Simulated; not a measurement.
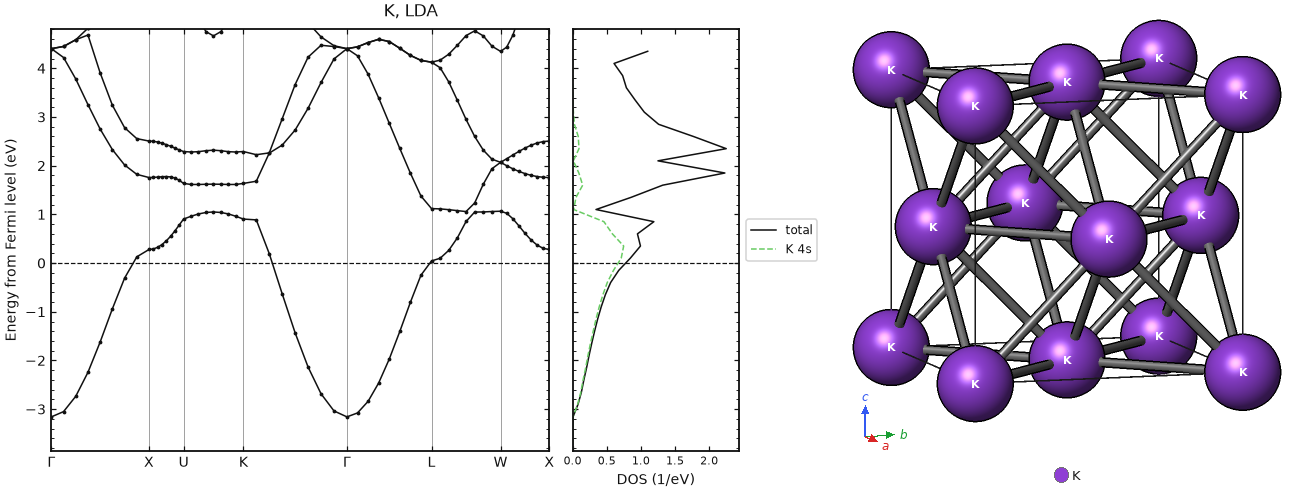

Simulated data, not a measurement (program: the program).

Band structure and density of states, beside the structure. Energies are counted from the Fermi level. The path runs straight from each named point to the next. The partial curves are projected on Löwdin-orthogonalised atomic shells; they sum to less than the total at higher energies, where shells without a projector contribute.

This input was run:

```
crystal:
  lattice:
    - [0.0, 2.708177, 2.708177]
    - [2.708177, 0.0, 2.708177]
    - [2.708177, 2.708177, 0.0]
  atoms:
    - { symbol: K, position: [0.0, 0.0, 0.0] }
  symmetry: { tolerance: 0.0003 }
kpoints:
  mp_grid: { grid: [11, 11, 11], shift: [0, 0, 0] }
  band_path:
    path:
      - [0.0, 0.0, 0.0]
      - [0.5, 0.0, 0.5]
      - [0.625, 0.25, 0.625]
      - [0.375, 0.375, 0.75]
      - [0.0, 0.0, 0.0]
      - [0.5, 0.5, 0.5]
      - [0.5, 0.25, 0.75]
      - [0.5, 0.0, 0.5]
    npoints: 8
magnetization:
  spin_polarized: false
scf:
  occupations: { method: fermi_dirac }
  lower_state_search: "off"
  max_iter: 200
hamiltonian:
  pseudopotentials: { kind: paw }
  xc: lda
basis:
  ecutwfc: 420
  fft_grid_basis: typed
output:
  forces: true
  stress: true
  eigenvalues: true
  bader: true
  populations: true
  elf: true
  write_potential: true
  volumetric_format: npy
  dos:
    e_range: [-12, 8]
    de: 0.05
    projected: { site_lists: { K: [K] } }
checkpoint:
  read: saved_state
```

**Is there a gap at the Fermi level?**

A metal: 1 band crosses the Fermi level along this path.

**What is the density of states at the Fermi level?**

The density of states at the Fermi level is about 0.76 per eV and cell (mean within 0.25 eV).

The structure was built from a prototype or by substitution, so it need not be a known phase. The cell is at 5 GPa in this functional.

Run time: the run behind this took 3.8 s of wall time on one thread (processor not recorded). The program was a development build.
